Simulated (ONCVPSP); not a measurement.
# Ge: generating and testing an ONCV potential

Aim: build the potential from the settings below, then test how well it stands in for the atom: other configurations, scattering, ghost states and the plane-wave cutoff that it needs.

Method: ONCVPSP 4.0.1.1 (patched build), PBE, scalar-relativistic.

## 1. The atom and the settings

Typed settings, in words:

* element: germanium (Ge, Z = 32)
* type: optimised norm-conserving Vanderbilt (ONCV)
* frozen core: [Ne] 3s2
* valence charge: 20
* reference configuration: 3p6 3d10 4s2 4p2
* partial waves: 4s: rc 1.70 bohr, ncon 4, nbas 8, qcut 4.2 1/bohr, 2 projectors, debl 3 Ha; 3p+4p: rc 1.35 bohr, ncon 3, nbas 6, qcut 8.6 1/bohr, 2 projectors; 3d: rc 0.75 bohr, ncon 3, nbas 7, qcut 21.9 1/bohr, 2 projectors, debl 3.7 Ha
* local potential: polynomial inside 0.75 bohr (lpopt 4, dvloc0 1 Ha)
* core correction: Teter function, parameters optimised by the program

## 2. The generation run

Input file Ge.dat:

```
# ATOM AND REFERENCE CONFIGURATION
# atsym  z   nc   nv     iexc    psfile
  Ge 32.00    4    4        4      upf
#
#   n    l    f
    1    0    2.00
    2    0    2.00
    2    1    6.00
    3    0    2.00
    3    1    6.00
    3    2   10.00
    4    0    2.00
    4    1    2.00
#
# PSEUDOPOTENTIAL AND OPTIMIZATION
# lmax
    2
#
#   l,   rc,      ep,       ncon, nbas, qcut
    0    1.70    0.00    4    8    4.20
    1    1.35    0.00    3    6    8.60
    2    0.75    0.00    3    7   21.90
#
# LOCAL POTENTIAL
# lloc, lpopt,  rc(5),   dvloc0
    4    4    0.75    1.00
#
# VANDERBILT-KLEINMAN-BYLANDER PROJECTORs
# l, nproj, debl
    0    2    3.00
    1    2    0.90
    2    2    3.70
#
# MODEL CORE CHARGE
# icmod, fcfact, rcfact
    4    0.50    0.00
#
# LOG DERIVATIVE ANALYSIS
# epsh1, epsh2, depsh
   -6.00    5.00    0.04
#
# OUTPUT GRID
# rlmax, drl
    6.00    0.01
#
# TEST CONFIGURATIONS
# ncnf
    4
# nvcnf
#   n    l    f
    4
    3    1    6.00
    3    2   10.00
    4    0    2.00
    4    1    1.00
#
    4
    3    1    6.00
    3    2   10.00
    4    0    2.00
    4    1    0.00
#
    4
    3    1    6.00
    3    2   10.00
    4    0    1.00
    4    1    0.00
#
    4
    3    1    6.00
    3    2   10.00
    4    0    1.00
    4    1    2.00
#
```

Run with:

```bash
$ oncvpsp.x < Ge.dat > Ge.out
```

Output in Ge.out (without the consistency checks and plot data):

```text
ONCVPSP  (Optimized Norm-Conservinng Vanderbilt PSeudopotential)
scalar-relativistic version 4.0.1.1, modified

#   n    l    f        energy (Ha)
    1    0    2.00    -4.0281571E+02
    2    0    2.00    -5.0412488E+01
    2    1    6.00    -4.4051811E+01
    3    0    2.00    -6.1919266E+00
    3    1    6.00    -4.2489733E+00
    3    2   10.00    -1.0771536E+00
    4    0    2.00    -4.3112376E-01
    4    1    2.00    -1.4315416E-01

Reference configufation results
  iterations    25
  all-electron total energy (Ha)   -2.09883316D+03

Begin loop to  construct optimized pseudo wave functions
and semi-local pseudopoentials for all angular momenta

   Wellstate for l =  0  n =  6
     eigenvalue =   2.5689
     asymptotic potential =   3.0689
     half-point radius =  3.4365

Calculating optimized projector #   1

 for l=   0

    Fraction of norm inside rc  0.333591
    Optimizing pswf for qcut=   4.21 a_B^-1,  ecut=   8.84 Ha
    Residual kinetic energy error=  7.16D-04 Ha

    Energy error per electron        Cutoff
         Ha          eV             Ha
         0.01000     0.27211        5.77
         0.00100     0.02721        8.55
         0.00010     0.00272       28.90
         0.00001     0.00027       56.48

Calculating optimized projector #   2

 for l=   0

    Fraction of norm inside rc  0.103226
    Optimizing pswf for qcut=   4.21 a_B^-1,  ecut=   8.84 Ha
    Residual kinetic energy error=  4.28D-03 Ha

    Energy error per electron        Cutoff
         Ha          eV             Ha
         0.01000     0.27211        8.10
         0.00100     0.02721       12.77
         0.00010     0.00272       43.14
         0.00001     0.00027       80.59

Calculating optimized projector #   1

 for l=   1

    Fraction of norm inside rc  0.984086
    Optimizing pswf for qcut=   8.61 a_B^-1,  ecut=  37.08 Ha
    Residual kinetic energy error=  1.82D-04 Ha

    Energy error per electron        Cutoff
         Ha          eV             Ha
         0.01000     0.27211       28.48
         0.00100     0.02721       33.38
         0.00010     0.00272       48.20

Calculating optimized projector #   2

 for l=   1

    Fraction of norm inside rc  0.057914
    Optimizing pswf for qcut=   8.61 a_B^-1,  ecut=  37.08 Ha
    Residual kinetic energy error=  1.07D-04 Ha

    Energy error per electron        Cutoff
         Ha          eV             Ha
         0.01000     0.27211       24.05
         0.00100     0.02721       31.29
         0.00010     0.00272       38.03
         0.00001     0.00027       79.35

   Wellstate for l =  2  n =  5
     eigenvalue =   2.6228
     asymptotic potential =   3.1228
     half-point radius =  2.8080

Calculating optimized projector #   1

 for l=   2

    Fraction of norm inside rc  0.606701
    Optimizing pswf for qcut=  21.88 a_B^-1,  ecut= 239.31 Ha
    Residual kinetic energy error=  4.64D-07 Ha

    Energy error per electron        Cutoff
         Ha          eV             Ha
         0.01000     0.27211      146.94
         0.00100     0.02721      175.52
         0.00010     0.00272      198.50
         0.00001     0.00027      216.39

Calculating optimized projector #   2

 for l=   2

    Fraction of norm inside rc  0.042360
    Optimizing pswf for qcut=  21.88 a_B^-1,  ecut= 239.31 Ha
    Residual kinetic energy error=  1.48D-07 Ha

    Energy error per electron        Cutoff
         Ha          eV             Ha
         0.01000     0.27211      122.69
         0.00100     0.02721      158.20
         0.00010     0.00272      186.54
         0.00001     0.00027      208.81

Construct Vanderbilt / Kleinmman-Bylander projectors

B matrix Hermiticity error, ll=   0
   1   2   -1.8968E-04

  Orthonormal projector coefficients  1.1431E+01  9.6756E-01

B matrix Hermiticity error, ll=   1
   1   2    4.5602E-04

  Orthonormal projector coefficients -3.7483E+00 -1.7544E+00

B matrix Hermiticity error, ll=   2
   1   2   -5.6528E-04

  Orthonormal projector coefficients -3.5078E+01 -7.9237E+00

Model core correction analysis
  based on d2Exc/dn_idn_j

d2excae - all-electron derivatives

   -4.229307D-02   -3.426793D-02   -3.107600D-03   -1.380043D-03
   -3.426811D-02   -3.327379D-02   -5.844769D-03   -2.590945D-03
   -3.107385D-03   -5.844301D-03   -3.187473D-02   -2.444178D-02
   -1.380006D-03   -2.590760D-03   -2.444037D-02   -2.623767D-02

d2excps - pseudofunction derivatives with no core correction

   -4.468085D-02   -3.900124D-02   -2.758789D-03   -1.372014D-03
   -3.900140D-02   -3.984679D-02   -5.516135D-03   -2.869913D-03
   -2.758543D-03   -5.515636D-03   -3.202448D-02   -2.441214D-02
   -1.371972D-03   -2.869736D-03   -2.441083D-02   -2.625778D-02

rms 2nd derivative error    2.428398E-03

rmatch, rhocmatch    0.3115  118.1967

Coarse scan for minimum error
  matrix elements: rms 2nd-derivative errors (mHa)
  column index : amplitude prefactor to rhocmatch
  row index : scale prefactor to rmatch

         1.500  2.000  2.500  3.000  3.500  4.000  4.500  5.000  5.500  6.000

  1.0    2.338  2.317  2.317  2.328  2.342  2.356  2.368  2.377  2.385  2.391
  1.1    2.234  2.199  2.202  2.217  2.233  2.246  2.255  2.261  2.263  2.263
  1.2    2.118  2.072  2.072  2.083  2.091  2.093  2.091  2.085  2.075  2.064
  1.3    1.996  1.934  1.918  1.911  1.900  1.885  1.865  1.843  1.818  1.792
  1.4    1.863  1.774  1.730  1.695  1.659  1.620  1.579  1.536  1.492  1.448
  1.5    1.711  1.585  1.504  1.435  1.368  1.301  1.234  1.168  1.104  1.041
  1.6    1.536  1.365  1.240  1.131  1.030  0.932  0.839  0.751  0.667  0.590
  1.7    1.336  1.113  0.940  0.790  0.654  0.531  0.424  0.340  0.291  0.289
  1.8    1.109  0.832  0.613  0.433  0.304  0.264  0.329  0.444  0.575  0.707
  1.9    0.862  0.539  0.321  0.289  0.431  0.619  0.811  0.997  1.175  1.346

Nelder-Mead iteration
 converged in  12 steps
amplitude prefactor, scale prefactor
    3.6803    1.8189

Optimized Teter model core charge

d2excps - pseudofunction derivatives with core correction

   -4.187971D-02   -3.464376D-02   -2.760672D-03   -1.212591D-03
   -3.464403D-02   -3.295830D-02   -5.509157D-03   -2.626157D-03
   -2.760426D-03   -5.508658D-03   -3.202411D-02   -2.441166D-02
   -1.212546D-03   -2.625969D-03   -2.441035D-02   -2.624893D-02

rms 2nd derivative error    2.624185E-04

Pseudoatom total energy -227.797610

Diagnostic tests using Vanderbilt-Kleinman-Bylander pseudopotentials
  1 or more projectors used as specified by nproj input data

   l    rcore       rmatch      e in        delta e   norm test  slope test

   0   1.7033529   1.7550704  -0.4311238  -0.0000015   1.0000606   1.0003668
   0   1.7033529   1.7550704   2.5688762   0.0000040   1.0002354   1.0002354

   1   1.3570048   1.3982064  -4.2489733  -0.0000421   1.0002824   1.0002549
   1   1.3570048   1.3982064  -0.1431542   0.0000006   1.0000107   1.0000474

   2   0.7505529   0.7733413  -1.0771536  -0.0000280   1.0002305   1.0002313
   2   0.7505529   0.7733413   2.6228464  -0.0000483   1.0005927   1.0005927

 Testing for bound ghosts
   n   l    E NL Schr. Eq   E Basis Diag.   E Cutoff

       0                       -1.367497     89.79  WARNING - GHOST(-)
   1   0       -0.431125       -0.424481     89.79

   2   1       -4.249015       -4.248947     85.39
   3   1       -0.143154       -0.033934     85.39

   3   2       -1.077182       -1.052276    457.59

 Testing for highly-localized positive-energy ghosts
       l    <radius>/rc     E Basis Diag.   E Cutoff

Test configuration 0

   n   l     f        eae           eps        diff
   1   0  2.0000 -402.81570560
   2   0  2.0000  -50.41248757
   2   1  6.0000  -44.05181077
   3   0  2.0000   -6.19192659
   3   1  6.0000   -4.24897334   -4.24901546   -4.21D-05
   3   2 10.0000   -1.07715362   -1.07718158   -2.80D-05
   4   0  2.0000   -0.43112376   -0.43112526   -1.51D-06
   4   1  2.0000   -0.14315416   -0.14315358    5.89D-07

    Total energies and differences
      AE_ref= -2.09883316D+03  AE_tst= -2.09883316D+03  dif=  0.00D+00
      PS_ref= -2.27797610D+02  PS_tst= -2.27797610D+02  dif=  1.99D-13
      PSP excitation error= -1.99D-13

Test configuration 1

   n   l     f        eae           eps        diff
   1   0  2.0000 -403.15060002
   2   0  2.0000  -50.74465659
   2   1  6.0000  -44.38432619
   3   0  2.0000   -6.52362329
   3   1  6.0000   -4.58069972   -4.58140595   -7.06D-04
   3   2 10.0000   -1.40818962   -1.40900425   -8.15D-04
   4   0  2.0000   -0.72980429   -0.72976323    4.11D-05
   4   1  1.0000   -0.41315242   -0.41313882    1.36D-05

    Total energies and differences
      AE_ref= -2.09883316D+03  AE_tst= -2.09855959D+03  dif=  2.74D-01
      PS_ref= -2.27797610D+02  PS_tst= -2.27524008D+02  dif=  2.74D-01
      PSP excitation error= -3.16D-05

Test configuration 2

   n   l     f        eae           eps        diff
   1   0  2.0000 -403.55957955
   2   0  2.0000  -51.14734444
   2   1  6.0000  -44.78776752
   3   0  2.0000   -6.92516083
   3   1  6.0000   -4.98220147   -4.98376818   -1.57D-03
   3   2 10.0000   -1.80786425   -1.80971389   -1.85D-03
   4   0  2.0000   -1.07491036   -1.07476003    1.50D-04

    Total energies and differences
      AE_ref= -2.09883316D+03  AE_tst= -2.09799220D+03  dif=  8.41D-01
      PS_ref= -2.27797610D+02  PS_tst= -2.26956593D+02  dif=  8.41D-01
      PSP excitation error= -6.40D-05

Test configuration 3

   n   l     f        eae           eps        diff
   1   0  2.0000 -404.08879965
   2   0  2.0000  -51.66384468
   2   1  6.0000  -45.30535013
   3   0  2.0000   -7.44173834
   3   1  6.0000   -5.49827965   -5.49556537    2.71D-03
   3   2 10.0000   -2.31871468   -2.31524509    3.47D-03
   4   0  1.0000   -1.48670540   -1.48695411   -2.49D-04

    Total energies and differences
      AE_ref= -2.09883316D+03  AE_tst= -2.09671363D+03  dif=  2.12D+00
      PS_ref= -2.27797610D+02  PS_tst= -2.25677833D+02  dif=  2.12D+00
      PSP excitation error= -2.54D-04

Test configuration 4

   n   l     f        eae           eps        diff
   1   0  2.0000 -403.21702464
   2   0  2.0000  -50.80837881
   2   1  6.0000  -44.44803262
   3   0  2.0000   -6.58942677
   3   1  6.0000   -4.64628796   -4.64288384    3.40D-03
   3   2 10.0000   -1.47187159   -1.46753531    4.34D-03
   4   0  1.0000   -0.76580823   -0.76629196   -4.84D-04
   4   1  2.0000   -0.44188817   -0.44188089    7.28D-06

    Total energies and differences
      AE_ref= -2.09883316D+03  AE_tst= -2.09823926D+03  dif=  5.94D-01
      PS_ref= -2.27797610D+02  PS_tst= -2.27203430D+02  dif=  5.94D-01
      PSP excitation error= -2.82D-04
```

Run time: 6.8 s. Hardware: 1 thread of Neoverse-V1, shared host.

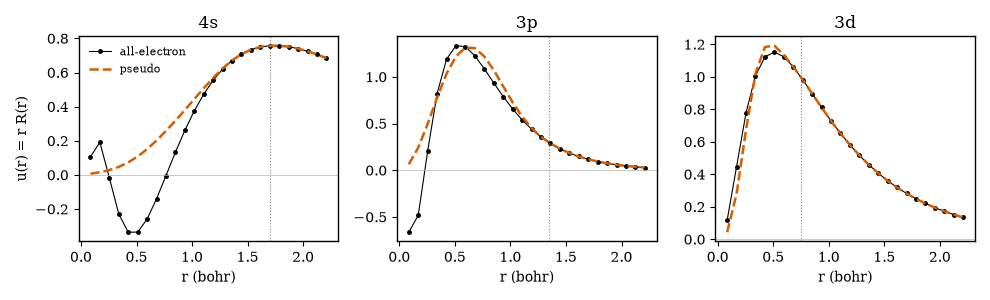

All-electron and pseudo partial waves (4s, 3p, 3d), with the matching radii dotted. The curves join 26 sampled radii, too few to resolve the innermost nodes.

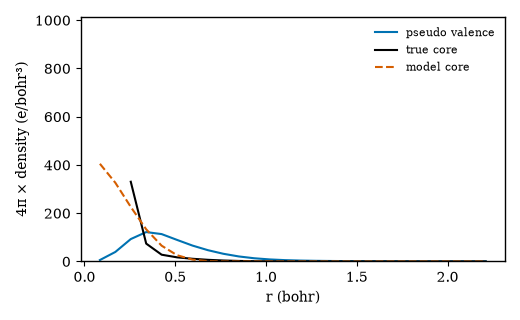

Valence density, true core and model core. The true core is left out near the nucleus, where the program caps it.

## 3. The configuration tests of the same run

The tests as a table, with energies relative to 3p6 3d10 4s2 4p2.

| valence configuration | charge | ΔE all-electron (eV) | error AE − PS (meV) |
| --- | --- | --- | --- |
| 3p6 3d10 4s2 4p1 | +1 | 7.444 | -0.9 |
| 3p6 3d10 4s2 4p0 | +2 | 22.883 | -1.7 |
| 3p6 3d10 4s1 4p0 | +3 | 57.675 | -6.9 |
| 3p6 3d10 4s1 4p2 | +1 | 16.161 | -7.7 |

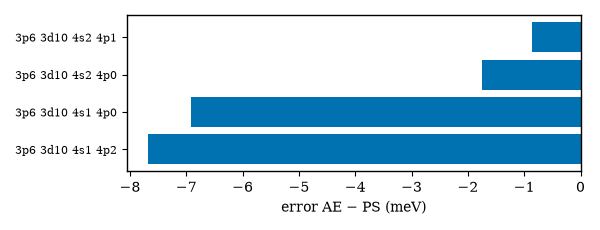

Error of the potential in each test configuration.

## 4. Logarithmic derivatives

Taken from the files of the generation run. The phase is arctan(r·R′/R) of the radial function R, unwrapped, with energies in Ha. A pole is an energy at which the radial function vanishes at the test radius. The pseudo phase is shifted by a multiple of π to meet the all-electron one at the reference energy. Levels narrower than the energy grid can be missing from the poles. The last column is the largest difference on the grid between −0.5 and +0.5 Ha.

```tsv
channel	radius (bohr)	reference (Ha)	poles AE	poles PS	window around the reference with phases within 0.05 rad (Ha)	largest difference near zero (rad)
s	1.72	-0.43	2.21	-1.37, 2.21	above -1.3	0.000
p	1.37	-0.14	-4.04	-4.04	the whole range	0.001
d	0.76	-1.08	3.42	3.42	the whole range	0.000
```

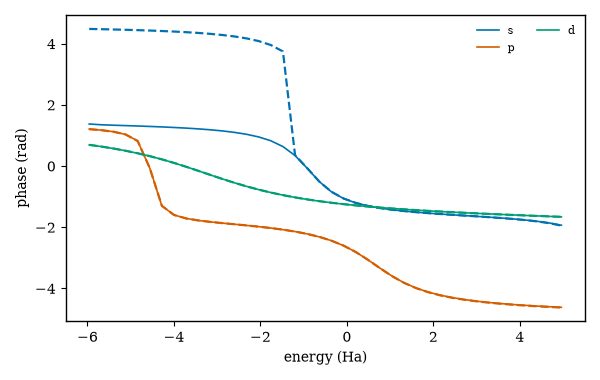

Phases by channel: all-electron solid, pseudo dashed.

## 5. Convergence and ghost test

Read off the output, the cutoffs (Ha) at which the residual kinetic energy of the hardest occupied pseudo-wave falls to 1 and 0.1 mHa per electron: 176 Ha and 198 Ha.

The program's own ghost test: GHOST(-) flagged for s at -37.2 eV; no localised positive-energy state flagged.

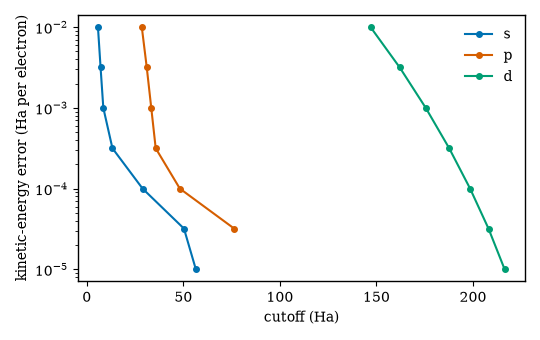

Convergence profile of the first projector's wave in each channel.

## 6. What came out

```
                                                quantity                           value
  cutoffs for 1 and 0.1 mHa per electron, occupied waves               176 Ha and 198 Ha
                                            bound ghosts                  s at -37.21 eV
                                          GHOST(+) flags              none at low energy
                            largest test error (AE − PS)  -7.7 meV, for 3p6 3d10 4s1 4p2
largest phase difference near zero energy, channels read                       0.001 rad
 rms error of d²Exc/dn², without and with the model core               2.43 and 0.26 mHa
```

**Reading.** It has a bound ghost (s), a state that the atom doesn't have, and that rules the file out. The worst unpolarised test, 3p6 3d10 4s1 4p2, is off by 7.7 meV on 16.2 eV; by total energies transferability rates as good. Atomic tests can pass in spite of a ghost, since they solve only for the levels asked. By its cutoff, 176 Ha for the looser tolerance, it is very hard. At the looser tolerance the 3d wave is the slowest; 3p needs 33 Ha. Near zero energy the phases of the channels with partial waves agree within 0.001 rad. The pseudo curves have a pole with no partner nearby in the atom's: s at -1.37 Ha.
